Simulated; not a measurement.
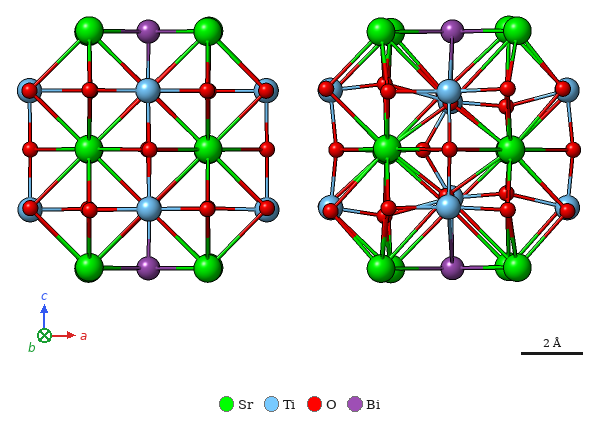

Two geometries of a defect cell of composition Sr8Ti8O23Bi (cell charge −1), drawn at one scale. One is the start of a relaxation, the other its converged end. The picture is a ball-and-stick view of the atoms within 5.0 Å of the atom that moves most (axes of the cell of the calculation (origin shifted)), seen along the b axis.

Computed with DFT, PBEsol, PAW, plane waves. (plane-wave cutoff 420 eV; k-point mesh 1 × 1 × 1; mesh shifted by (0.25, 0.25, 0.25); collinear spin; atoms relaxed in a fixed cell; force threshold 0.03 eV/Å; at most 80 steps)

Which one is relaxed?

The right one is the relaxed one. An O atom moves most: 0.79 Å along −a. Largest moves by element: O 0.79 Å, Bi 0.48 Å, Sr 0.47 Å, Ti 0.42 Å. The cell doesn't change. Near-neighbour distances that change, for instance: O–Sr 2.765 → 3.533 Å, Ti–Ti 3.884 → 3.163 Å, O–Sr 2.819 → 3.532 Å, O–Sr 2.785 → 3.495 Å. Bond angles that change, for instance: Ti–O–Ti 177.0° → 119.7°, O–Ti–Bi 178.5° → 145.4°, O–Ti–Bi 176.2° → 145.1°. After 15 geometry steps the energy has fallen by 10.374 eV per cell of the calculation. The largest force component goes from 23 to 0.0086 eV/Å. The program noted that the starting moments weren't kept. The run took 15 s on 1 × NVIDIA GB200 with 8 threads of Arm Neoverse-V2, peak memory 1.7 GiB.

Limits of the set-up: the periodic images lie only 7.8 Å apart, so the values are limited by the cell's size; the cell is charged, on a uniform background, and energies carry no finite-size correction.
